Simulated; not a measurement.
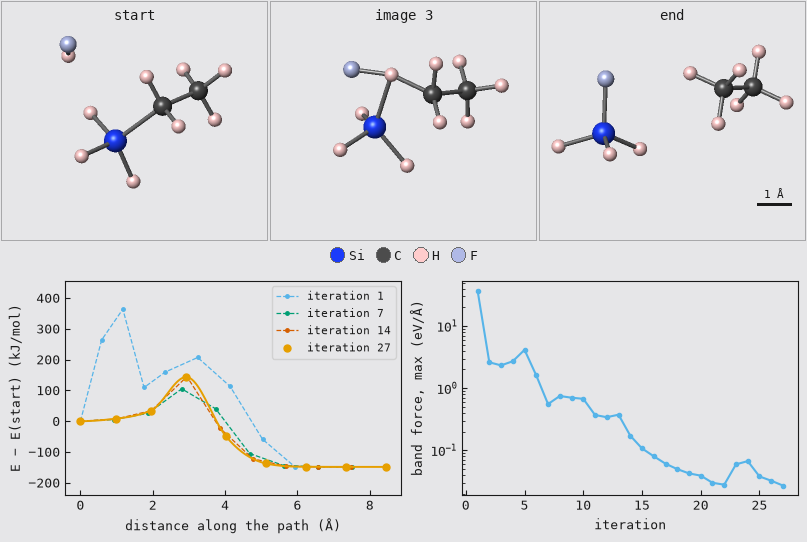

A nudged-elastic-band calculation for C$_{2}$H$_{9}$FSi. Images are numbered from 0 (start) to 8 (end). The plot follows the band through its iterations. A ball-and-stick model, seen at a tilt.

These are results of an electronic-structure code, RKS PBE0/6-31G*, not measurements. Settings: 7 movable images; climbing image; force threshold 0.03 eV/Å; iteration limit 60; starting path through a guess of the saddle point.

Judge this run.

The result is final at these settings. The band converged in 27 iterations. The largest component of the band force went from 37 to 0.027 eV/Å. The climbing image converged on the top of the path. Its vibrational analysis gives one imaginary mode (1065i cm⁻¹), as a transition state must have. The first iteration put the highest image at 363.8 kJ/mol. Forward barrier 143.4 kJ/mol, backward barrier 291.9 kJ/mol, with image 3 at the top; the reaction energy is −148.5 kJ/mol.

Cost: 3.3 min on 2 threads of Intel(R) Xeon(R) 6975P-C (Granite Rapids) (shared host), peak memory 0.19 GiB.
